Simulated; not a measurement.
# The potential across Ir(311)

A slab of Ir(311) between vacuum on both sides (PBE, 22 × 14 k-points in the plane). The curve is the electrostatic potential energy of an electron, averaged over planes parallel to the surface; zero is the Fermi level.

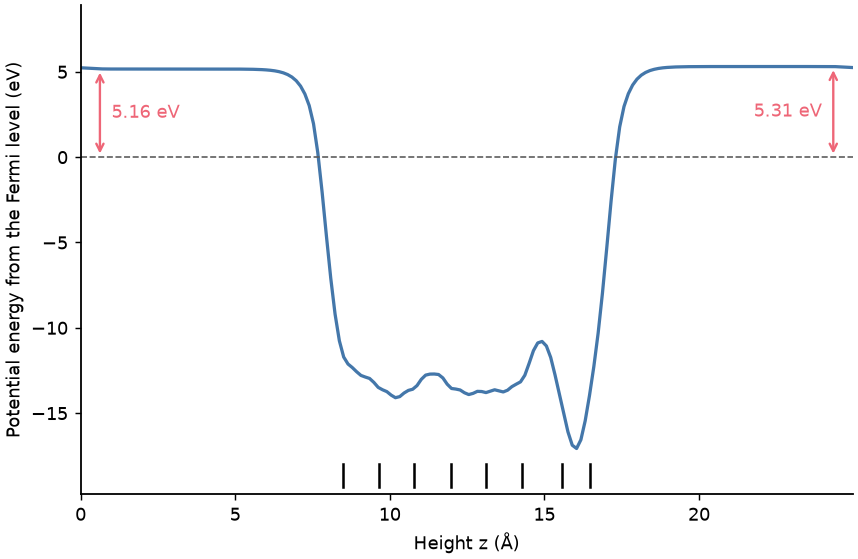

Away from the slab the potential is flat, and its height above the Fermi level is the work function: 5.31 eV on the upper face and 5.16 eV on the lower one. The difference of 0.15 eV is the step that the slab's dipole makes between its two sides. The ticks at the foot mark the eight atomic layers, 8.0 Å from the first to the last. Near the atoms the curve depends on how their cores are smoothed; only its flat parts count here.

Unless a measurement is named, the values are calculated.

Measured cost: 2.9 min on 4 threads of Arm Neoverse V2, shared host (SCF and DOS, PBE, Ir, 8 atoms, k-mesh 22×14×1, cutoff 420 eV).
